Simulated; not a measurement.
A series of calculations on C$_{2}$H$_{5}$BClNO

**1. Relaxation**

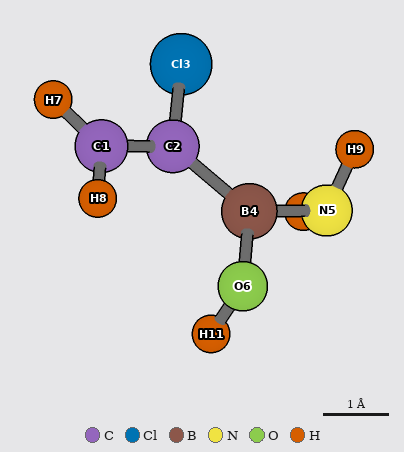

This is the input geometry for a relaxation of C2H5BClNO. Style: ball-and-stick. Shown at a tilt.

The run was meant to prepare an end point of a later path (inversion) calculation, from a guessed geometry; whether the relaxed structure still is that end point isn't judged here.

Computed with RKS B3LYP/def2-SVP.

Input file:
```yaml
crystal:
  periodic: [false, false, false]
  atoms:
    - { symbol: C, position_ang: [0.3067, -1.8798, 0.3858] }
    - { symbol: C, position_ang: [0.4797, -0.5227, 0.4582] }
    - { symbol: Cl, position_ang: [1.6141, 0.0791, 1.6217] }
    - { symbol: B, position_ang: [-0.1997, 0.5142, -0.4771] }
    - { symbol: "N", position_ang: [0.0019, 1.991, -0.3852] }
    - { symbol: O, position_ang: [-1.2418, 0.0403, -1.4602] }
    - { symbol: H, position_ang: [0.8149, -2.522, 1.0277] }
    - { symbol: H, position_ang: [-0.4133, -2.2278, -0.345] }
    - { symbol: H, position_ang: [1.0261, 2.1593, -0.4855] }
    - { symbol: H, position_ang: [-0.2046, 2.2871, 0.6388] }
    - { symbol: H, position_ang: [-2.1186, 0.0242, -0.9585] }
basis:
  gaussian: { orbitals: def2-SVP }
hamiltonian:
  xc: b3lyp
relax:
  f_tol: 0.015
  max_steps: 40
```

Run as
```bash
dft run input.yaml --threads 2 --pin off --max-ram 3072MiB --backend cpu --events-out ev --progress --plain --runs-dir out
```

What does the optimiser find from here?

Answer. H9 moves most after the best rigid fit: 1.53 Å. By element the largest moves are H 1.53 Å, O 0.29 Å, N 0.28 Å, B 0.19 Å, Cl 0.16 Å, C 0.14 Å. Near-neighbour distances that change, for instance: B4–O6 1.509 → 1.374 Å, B4–N5 1.493 → 1.406 Å, N5–H10 1.086 → 1.013 Å, C1–H7 1.041 → 1.093 Å. Among the angles between lasting bonds that change: B4–N5–H9 106.6° → 125.1°, B4–N5–H10 107.6° → 120.6°, H9–N5–H10 103.5° → 114.3°. Among other motions, groups turn about B4–O6 by about 90°. After 19 accepted moves (22 points after the start) the energy has fallen by 43.4 kcal/mol. Largest force component: 3.1 eV/Å at the start, 0.009 eV/Å at the end. The line search rejected the trial steps at points 14, 16, 21 of the run, counted from 0.

Step by step:

```json
{"step": "0", "E − E(0), kcal/mol": "0.00", "largest force component, eV/Å": "3.1279", "note": ""}
{"step": "1", "E − E(0), kcal/mol": "-6.62", "largest force component, eV/Å": "2.8805", "note": ""}
{"step": "2", "E − E(0), kcal/mol": "-11.25", "largest force component, eV/Å": "2.2037", "note": ""}
{"step": "3", "E − E(0), kcal/mol": "-16.70", "largest force component, eV/Å": "1.5699", "note": ""}
{"step": "4", "E − E(0), kcal/mol": "-22.06", "largest force component, eV/Å": "0.8173", "note": ""}
{"step": "5", "E − E(0), kcal/mol": "-25.14", "largest force component, eV/Å": "1.4440", "note": ""}
{"step": "6", "E − E(0), kcal/mol": "-27.44", "largest force component, eV/Å": "0.6815", "note": ""}
{"step": "7", "E − E(0), kcal/mol": "-28.33", "largest force component, eV/Å": "0.3210", "note": ""}
{"step": "8", "E − E(0), kcal/mol": "-30.50", "largest force component, eV/Å": "0.3892", "note": ""}
{"step": "9", "E − E(0), kcal/mol": "-32.96", "largest force component, eV/Å": "0.8163", "note": ""}
{"step": "10", "E − E(0), kcal/mol": "-35.57", "largest force component, eV/Å": "1.2349", "note": ""}
{"step": "11", "E − E(0), kcal/mol": "-38.99", "largest force component, eV/Å": "0.6425", "note": ""}
{"step": "12", "E − E(0), kcal/mol": "-40.11", "largest force component, eV/Å": "1.6655", "note": ""}
{"step": "13", "E − E(0), kcal/mol": "-42.71", "largest force component, eV/Å": "0.7120", "note": ""}
{"step": "14", "E − E(0), kcal/mol": "-42.62", "largest force component, eV/Å": "0.7555", "note": "rejected"}
{"step": "15", "E − E(0), kcal/mol": "-43.29", "largest force component, eV/Å": "0.1743", "note": ""}
{"step": "16", "E − E(0), kcal/mol": "-43.16", "largest force component, eV/Å": "0.2776", "note": "rejected"}
{"step": "17", "E − E(0), kcal/mol": "-43.34", "largest force component, eV/Å": "0.0764", "note": ""}
{"step": "18", "E − E(0), kcal/mol": "-43.36", "largest force component, eV/Å": "0.0842", "note": ""}
{"step": "19", "E − E(0), kcal/mol": "-43.36", "largest force component, eV/Å": "0.0442", "note": ""}
{"step": "20", "E − E(0), kcal/mol": "-43.37", "largest force component, eV/Å": "0.0265", "note": ""}
{"step": "21", "E − E(0), kcal/mol": "-43.37", "largest force component, eV/Å": "0.0484", "note": "rejected"}
{"step": "22", "E − E(0), kcal/mol": "-43.37", "largest force component, eV/Å": "0.0090", "note": ""}
```

Final geometry:

```xyz
11

C     0.2934   -1.9479    0.4853
C     0.5085   -0.6293    0.5427
Cl    1.7480   -0.0106    1.6553
B    -0.2709    0.4482   -0.3176
N     0.0149    1.8168   -0.1682
O    -1.2119   -0.0529   -1.1838
H     0.8470   -2.6676    1.0940
H    -0.4703   -2.3242   -0.2007
H    -0.4381    2.5650   -0.6776
H     0.7218    2.1278    0.4879
H    -1.6770    0.6175   -1.6966
```

The end point in the same view:

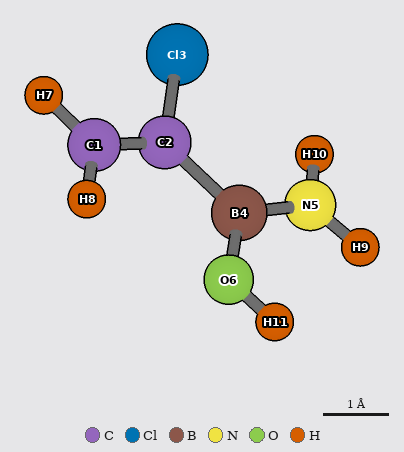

**2. Relaxation**

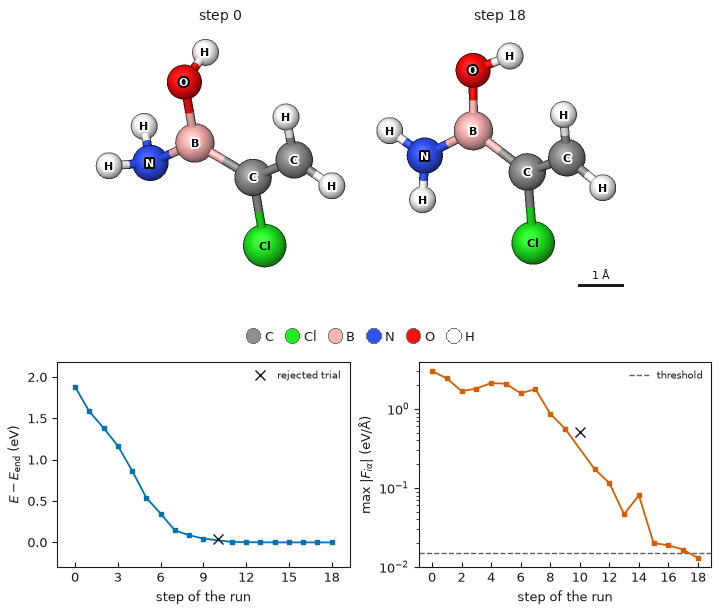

First and last geometry of a relaxation of C$_{2}$H$_{5}$BClNO, with the history of the run. A ball-and-stick model, seen at a tilt.

The run was meant to prepare an end point of a later path (inversion) calculation, from a guessed geometry; whether the relaxed structure still is that end point isn't judged here.

Theory: RKS B3LYP/def2-SVP.

Input
```yaml
crystal:
  periodic: [false, false, false]
  atoms:
    - { symbol: C, position_ang: [0.3067, -1.8798, 0.3858] }
    - { symbol: C, position_ang: [0.4797, -0.5227, 0.4582] }
    - { symbol: Cl, position_ang: [1.6141, 0.0791, 1.6217] }
    - { symbol: B, position_ang: [-0.1997, 0.5142, -0.4771] }
    - { symbol: "N", position_ang: [0.0019, 1.991, -0.3852] }
    - { symbol: O, position_ang: [-1.2418, 0.0403, -1.4602] }
    - { symbol: H, position_ang: [0.8149, -2.522, 1.0277] }
    - { symbol: H, position_ang: [-0.4133, -2.2278, -0.345] }
    - { symbol: H, position_ang: [0.33281, 2.30603, -1.32255] }
    - { symbol: H, position_ang: [-0.97756, 2.45069, -0.29444] }
    - { symbol: H, position_ang: [-2.1186, 0.0242, -0.9585] }
basis:
  gaussian: { orbitals: def2-SVP }
hamiltonian:
  xc: b3lyp
relax:
  f_tol: 0.015
  max_steps: 40
output:
  orbitals: {}
```

Command:
```bash
dft run input.yaml --threads 2 --pin off --max-ram 3072MiB --backend cpu --events-out ev --progress --plain --runs-dir out
```

Question: Did the run converge, and what did it change?

Answer: It converged. H9 moves most after the best rigid fit: 1.21 Å. By element the largest moves are H 1.21 Å, O 0.61 Å, B 0.32 Å, N 0.25 Å, Cl 0.24 Å, C 0.17 Å. Near-neighbour distances that change, for instance: B4–O6 1.509 → 1.374 Å, B4–N5 1.493 → 1.400 Å, N5–H10 1.086 → 1.012 Å, C1–H7 1.041 → 1.093 Å. Among the angles between lasting bonds that change: B4–N5–H9 106.6° → 122.4°, B4–N5–H10 107.6° → 122.3°, H9–N5–H10 103.5° → 115.3°. Among other motions, groups turn about B4–O6 by about 80°. After 17 accepted moves (18 points after the start) the energy has fallen by 1.884 eV. Largest force component: 3 eV/Å at the start, 0.013 eV/Å at the end. The line search rejected the trial step at point 10 of the run, counted from 0.

```
step  E − E(0), eV  largest force component, eV/Å      note
   0        0.0000                         3.0108          
   1       -0.2992                         2.4408          
   2       -0.4983                         1.6783          
   3       -0.7146                         1.8079          
   4       -1.0142                         2.1261          
   5       -1.3431                         2.0829          
   6       -1.5348                         1.5794          
   7       -1.7376                         1.7773          
   8       -1.7973                         0.8715          
   9       -1.8374                         0.5635          
  10       -1.8373                         0.5117  rejected
  11       -1.8781                         0.1737          
  12       -1.8812                         0.1156          
  13       -1.8831                         0.0464          
  14       -1.8834                         0.0806          
  15       -1.8837                         0.0201          
  16       -1.8838                         0.0188          
  17       -1.8838                         0.0166          
  18       -1.8838                         0.0130
```

**3. Path**

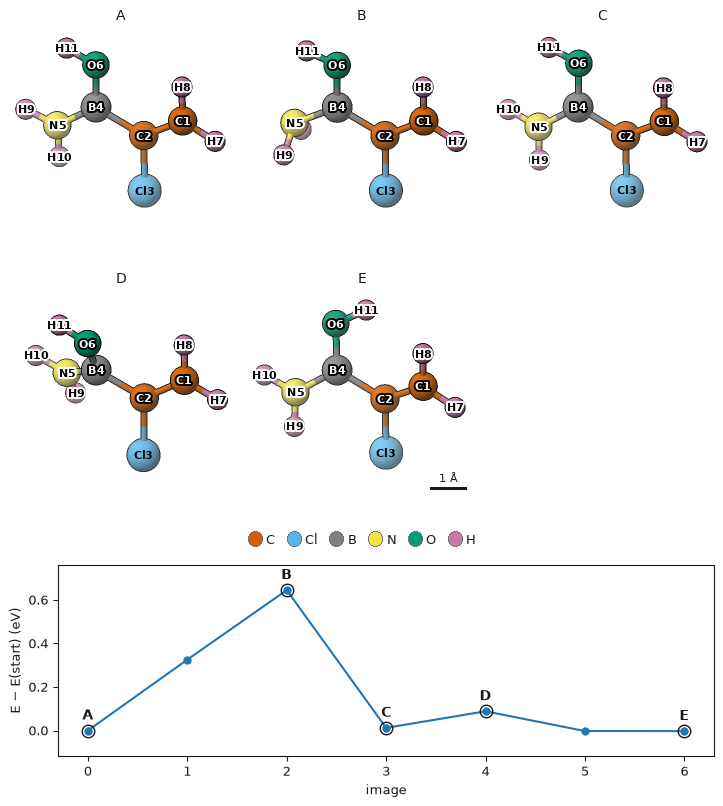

A nudged-elastic-band calculation for C2H5BClNO. Images are numbered from 0 (start) to 6 (end). Frames A to E are images 0, 2, 3, 4, 6. The picture is a ball-and-stick view, seen at a tilt.

All numbers below come from RKS B3LYP/def2-SVP. Set-up: 5 movable images; climbing image; force threshold 0.05 eV/Å; iteration limit 60; starting path through a guess of the saddle point.

Q: What happens along the path, and what is the barrier?

A: The barrier is about 0.64 eV in both directions, with image 2 at the top; the ends have nearly the same energy. The profile has 2 maxima (images 2, 4) with a dip at image 3 (+0.01 eV), so the process runs in steps. The path has more than one stage, and so few images may leave a stage unresolved. No bond forms or breaks between the ends. Among the angles between lasting bonds that change up to the highest image: B4–N5–H9 125.1° → 110.5°, H9–N5–H10 114.3° → 103.5°. The band converged in 23 iterations. The largest component of the band force went from 22 to 0.034 eV/Å. The climbing image converged on the top of the path. Its vibrational analysis gives one imaginary mode (395i cm⁻¹), as a transition state must have.

Cost: 4.8 min on 2 threads of Arm Neoverse V2 (shared host), peak memory 0.27 GiB.
